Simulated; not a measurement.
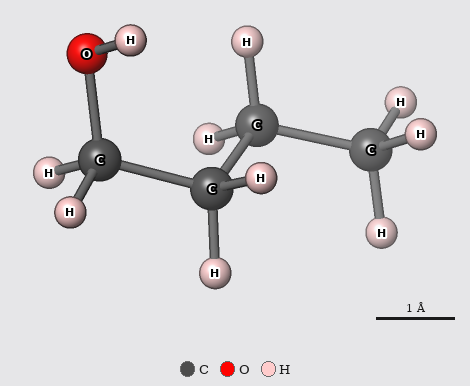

The input geometry (ball-and-stick view, seen at a tilt). Bond lengths as drawn: C–C 1.53 Å, C–H 1.11 to 1.12 Å, C–O 1.42 Å and H–O 0.98 Å.

**Geometry relaxation, with input and output: C4H10O (part 1 of 2)**

- system: C4H10O
- method: RKS B3LYP-D4/def2-TZVPP

## The input
```yaml
crystal:
  periodic: [false, false, false]
  atoms:
    - { symbol: C, position_ang: [-2.39127421, 0.59672027, -0.03513581] }
    - { symbol: C, position_ang: [-1.09532031, -0.19567506, 0.14342283] }
    - { symbol: C, position_ang: [0.07806676, 0.34806627, -0.67790751] }
    - { symbol: C, position_ang: [1.39334727, -0.39884501, -0.4385178] }
    - { symbol: O, position_ang: [1.80638238, -0.39143231, 0.918411] }
    - { symbol: H, position_ang: [-3.2167975, 0.17652965, 0.57502851] }
    - { symbol: H, position_ang: [-2.26170051, 1.65818775, 0.26589153] }
    - { symbol: H, position_ang: [-2.7257269, 0.59568777, -1.09451248] }
    - { symbol: H, position_ang: [-0.79296624, -0.21075624, 1.21249643] }
    - { symbol: H, position_ang: [-1.26284145, -1.26148348, -0.13181991] }
    - { symbol: H, position_ang: [-0.16125311, 0.31537959, -1.76520037] }
    - { symbol: H, position_ang: [0.22925941, 1.42890031, -0.44090415] }
    - { symbol: H, position_ang: [2.18461566, 0.00746934, -1.11780975] }
    - { symbol: H, position_ang: [1.26756339, -1.47065708, -0.70749069] }
    - { symbol: H, position_ang: [1.92851536, 0.54133822, 1.17641817] }
basis:
  gaussian: { orbitals: def2-TZVPP }
hamiltonian:
  xc: { name: B3LYP }
  dispersion: d4
relax:
  f_tol: 0.004
  max_steps: 150
```

Command:
```bash
dft run input.yaml --threads 4 --pin off --max-ram 10240MiB --backend cpu --events-out ev --progress --plain --runs-dir out
```

## The program's output
```
The last accepted step is kept in [file] (removed where the run ends without a failure and the disk answers)
Engine: dft, aarch64-unknown-linux-gnu
Functional definition: B3LYP
  parameter a0 = 0.2
  parameter ax = 0.72
  parameter ac = 0.81
  exchange = (1 - a0 - ax)*slater_x + ax*b88_x + a0*exact_x
  correlation = (1 - ac)*vwn_rpa_c + ac*lyp_c
1461 factors; their error is unknown
mean field evaluation 1: about -6347.6493 eV, gradient 7.8e1 eV
mean field evaluation 2: about -6334.7521 eV, gradient 1.1e2 eV
mean field evaluation 4: about -6361.1044 eV, gradient 6.8e0 eV
mean field evaluation 8: about -6361.1822 eV, gradient 6.6e-2 eV
mean field evaluation 16: about -6361.1536 eV, gradient 3.1e-4 eV
mean field -6361.15364913 eV, -233.7680848608 hartree, gradient 1.8e-5 eV, S^2 0.000000; 0 other end points of the search recorded, 0 dependent functions left out
the calculation of the forces begins
reference -6361.15396128 eV, -233.7680963319 hartree; 21, 21 occupied and 274, 274 virtual orbitals, 1461 factors
relax step   1: F+E_penalty+E_count = -6361.54225412 eV  Δ(F+E_penalty+E_count) = +0.000e0 eV  max|allowed force component| = 8.369e-1 eV/Å  Δτ_max = 0.0000 Å  (29 SCF iters, accepted)
these checks for a lower state are left out or cut short: starts, cluster_reference, orbital_swaps, neighbouring_geometries, increment
1461 factors; their error is unknown
mean field -6361.21284998 eV, -233.7702604519 hartree, gradient 2.6e-5 eV, S^2 0.000000; 0 other end points of the search recorded, 0 dependent functions left out
the calculation of the forces begins
reference -6361.21315983 eV, -233.7702718386 hartree; 21, 21 occupied and 274, 274 virtual orbitals, 1461 factors
relax step   2: F+E_penalty+E_count = -6361.60217331 eV  Δ(F+E_penalty+E_count) = -5.992e-2 eV  max|allowed force component| = 3.674e-1 eV/Å  Δτ_max = 0.0349 Å  (31 SCF iters, accepted)
these checks for a lower state are left out or cut short: starts, cluster_reference, orbital_swaps, neighbouring_geometries, increment
1461 factors; their error is unknown
mean field evaluation 32: about -6361.2203 eV, gradient 2.6e-5 eV
mean field -6361.22028490 eV, -233.7705336801 hartree, gradient 2.6e-5 eV, S^2 0.000000; 0 other end points of the search recorded, 0 dependent functions left out
the calculation of the forces begins
reference -6361.22059367 eV, -233.7705450271 hartree; 21, 21 occupied and 274, 274 virtual orbitals, 1461 factors
relax step   3: F+E_penalty+E_count = -6361.60961571 eV  Δ(F+E_penalty+E_count) = -7.442e-3 eV  max|allowed force component| = 5.881e-2 eV/Å  Δτ_max = 0.0283 Å  (31 SCF iters, accepted)
these checks for a lower state are left out or cut short: starts, cluster_reference, orbital_swaps, neighbouring_geometries, increment
1461 factors; their error is unknown
mean field -6361.21933880 eV, -233.7704989116 hartree, gradient 2.6e-5 eV, S^2 0.000000; 0 other end points of the search recorded, 0 dependent functions left out
the calculation of the forces begins
reference -6361.21964768 eV, -233.7705102627 hartree; 21, 21 occupied and 274, 274 virtual orbitals, 1461 factors
relax step   4: F+E_penalty+E_count = -6361.60883535 eV  Δ(F+E_penalty+E_count) = +7.804e-4 eV  max|allowed force component| = 2.138e-1 eV/Å  Δτ_max = 0.0284 Å  (31 SCF iters, rejected (line search))
these checks for a lower state are left out or cut short: starts, cluster_reference, orbital_swaps, neighbouring_geometries, increment
1461 factors; their error is unknown
mean field -6361.22063772 eV, -233.7705466460 hartree, gradient 2.6e-5 eV, S^2 0.000000; 0 other end points of the search recorded, 0 dependent functions left out
the calculation of the forces begins
reference -6361.22094654 eV, -233.7705579949 hartree; 21, 21 occupied and 274, 274 virtual orbitals, 1461 factors
relax step   5: F+E_penalty+E_count = -6361.60998310 eV  Δ(F+E_penalty+E_count) = -3.674e-4 eV  max|allowed force component| = 8.991e-3 eV/Å  Δτ_max = 0.0138 Å  (30 SCF iters, accepted)
these checks for a lower state are left out or cut short: starts, cluster_reference, orbital_swaps, neighbouring_geometries, increment
1461 factors; their error is unknown
mean field -6361.22093961 eV, -233.7705577404 hartree, gradient 2.6e-5 eV, S^2 0.000000; 0 other end points of the search recorded, 0 dependent functions left out
the calculation of the forces begins
reference -6361.22124852 eV, -233.7705690926 hartree; 21, 21 occupied and 274, 274 virtual orbitals, 1461 factors
relax step   6: F+E_penalty+E_count = -6361.61015826 eV  Δ(F+E_penalty+E_count) = -1.752e-4 eV  max|allowed force component| = 4.121e-3 eV/Å  Δτ_max = 0.0247 Å  (31 SCF iters, accepted)
these checks for a lower state are left out or cut short: starts, cluster_reference, orbital_swaps, neighbouring_geometries, increment
1461 factors; their error is unknown
mean field -6361.22075295 eV, -233.7705508808 hartree, gradient 2.6e-5 eV, S^2 0.000000; 0 other end points of the search recorded, 0 dependent functions left out
the calculation of the forces begins
reference -6361.22106181 eV, -233.7705622310 hartree; 21, 21 occupied and 274, 274 virtual orbitals, 1461 factors
relax step   7: F+E_penalty+E_count = -6361.60990045 eV  Δ(F+E_penalty+E_count) = +2.578e-4 eV  max|allowed force component| = 4.362e-2 eV/Å  Δτ_max = 0.0047 Å  (32 SCF iters, rejected (line search))
these checks for a lower state are left out or cut short: starts, cluster_reference, orbital_swaps, neighbouring_geometries, increment
1461 factors; their error is unknown
mean field evaluation 64: about -6361.2203 eV, gradient 7.4e-1 eV
mean field -6361.22096586 eV, -233.7705587048 hartree, gradient 2.6e-5 eV, S^2 0.000000; 0 other end points of the search recorded, 0 dependent functions left out
the calculation of the forces begins
reference -6361.22127477 eV, -233.7705700571 hartree; 21, 21 occupied and 274, 274 virtual orbitals, 1461 factors
relax step   8: F+E_penalty+E_count = -6361.61016791 eV  Δ(F+E_penalty+E_count) = -9.656e-6 eV  max|allowed force component| = 2.548e-3 eV/Å  Δτ_max = 0.0023 Å  (32 SCF iters, accepted)
these checks for a lower state are left out or cut short: starts, cluster_reference, orbital_swaps, neighbouring_geometries, increment
1461 factors; their error is unknown
mean field -6361.22104942 eV, -233.7705617755 hartree, gradient 2.7e-5 eV, S^2 0.000000; 0 other end points of the search recorded, 0 dependent functions left out
the calculation of the forces begins
reference -6361.22135835 eV, -233.7705731286 hartree; 21, 21 occupied and 274, 274 virtual orbitals, 1461 factors
relax step   9: F+E_penalty+E_count = -6361.61018481 eV  Δ(F+E_penalty+E_count) = -1.690e-5 eV  max|allowed force component| = 1.560e-3 eV/Å  Δτ_max = 0.0099 Å  (32 SCF iters, accepted)
1461 factors; their error is unknown
mean field evaluation 96: about -6361.2210 eV, gradient 1.4e-2 eV
```

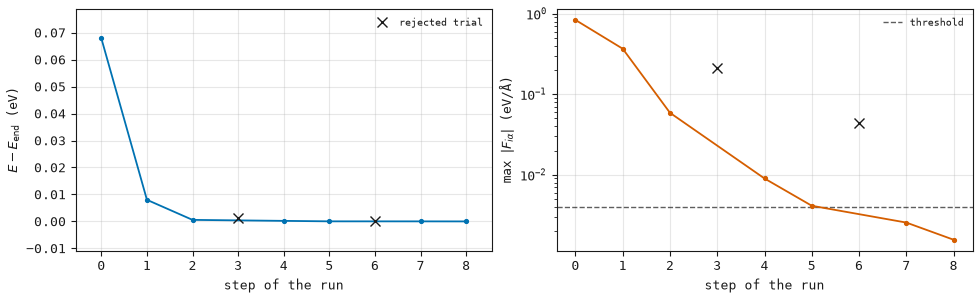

Progress of the relaxation, step by step (the first geometry is step 0 here and step 1 in the log).

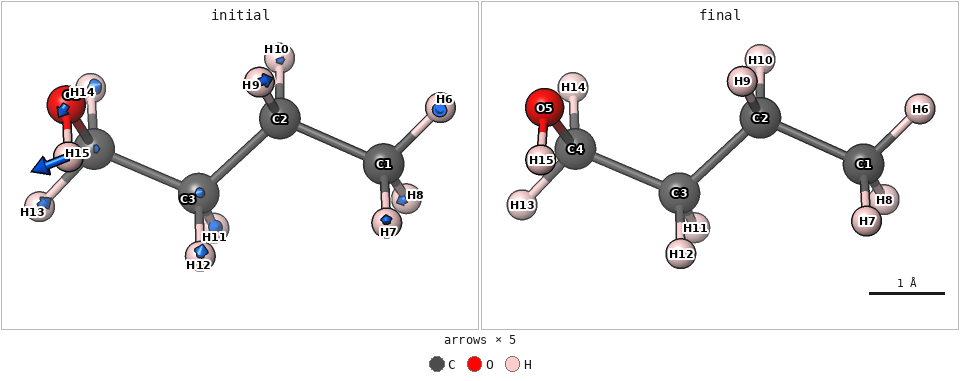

Before (left) and after (right) the relaxation, at one scale (ball-and-stick view, seen at a tilt). The blue arrows give the displacements, magnified 5 times. The atom that moves furthest after the best rigid fit is H15 (0.11 Å). By element the largest moves are H 0.11 Å, O 0.04 Å, C 0.02 Å. Distances before and after: C3–H12 1.117 → 1.097 Å, C3–H11 1.114 → 1.095 Å, C1–H6 1.109 → 1.091 Å, O5–H15 0.975 → 0.961 Å. Over 8 geometry steps the energy falls by 0.068 eV. The largest force component goes from 0.84 to 0.0016 eV/Å. The line search rejected the trial steps at points 3, 6 (counted from 0) and went back. (Atoms are counted from 1 in the order of the input.)

```
mean field -6361.22104942 eV, -233.7705617755 hartree, gradient 2.7e-5 eV, S^2 0.000000; 1 other end points of the search recorded, 0 dependent functions left out
the calculation of the forces begins
reference -6361.22135835 eV, -233.7705731286 hartree; 21, 21 occupied and 274, 274 virtual orbitals, 1461 factors
Total energy: -6361.61049375 eV, -233.7848735908 hartree
Atom 0 at    -2.390874     0.592211    -0.049335 Å, force    -0.000142     0.000184     0.000136 eV/Å
Atom 1 at    -1.103673    -0.203783     0.146075 Å, force     0.000278    -0.000140    -0.000249 eV/Å
Atom 2 at     0.069018     0.354675    -0.656876 Å, force    -0.000348    -0.000257    -0.000706 eV/Å
Atom 3 at     1.374886    -0.398853    -0.441870 Å, force     0.000274    -0.000231     0.000458 eV/Å
Atom 4 at     1.833271    -0.359738     0.907922 Å, force     0.000766     0.001560     0.001165 eV/Å
Atom 5 at    -3.213056     0.169824     0.529886 Å, force     0.000168     0.000107    -0.000142 eV/Å
Atom 6 at    -2.263407     1.630265     0.265863 Å, force    -0.000017    -0.000210    -0.000051 eV/Å
Atom 7 at    -2.695367     0.603166    -1.098324 Å, force     0.000007     0.000058     0.000208 eV/Å
Atom 8 at    -0.834440    -0.223342     1.203730 Å, force     0.000027     0.000045    -0.000142 eV/Å
Atom 9 at    -1.267731    -1.246004    -0.144601 Å, force     0.000020     0.000073    -0.000054 eV/Å
Atom 10 at    -0.168484     0.332337    -1.725960 Å, force    -0.000229     0.000070     0.000103 eV/Å
Atom 11 at     0.220149     1.411268    -0.404059 Å, force     0.000049     0.000057     0.000075 eV/Å
Atom 12 at     2.146679    -0.016553    -1.119822 Å, force    -0.000411    -0.000064    -0.000220 eV/Å
Atom 13 at     1.239175    -1.458105    -0.667284 Å, force    -0.000109     0.000130    -0.000343 eV/Å
Atom 14 at     2.033725     0.552060     1.137023 Å, force    -0.000334    -0.001383    -0.000237 eV/Å
Dipole moment:    -0.050941     0.256428    -0.184865 e Å
```

Timing: the B3LYP-D4/def2-TZVPP relaxation behind this (15 atoms in its input) took 54 s (wall time) on 4 threads of Arm Neoverse V2, with a peak memory of 0.92 GiB. The host was shared, so the time is rough. The program was a development build.
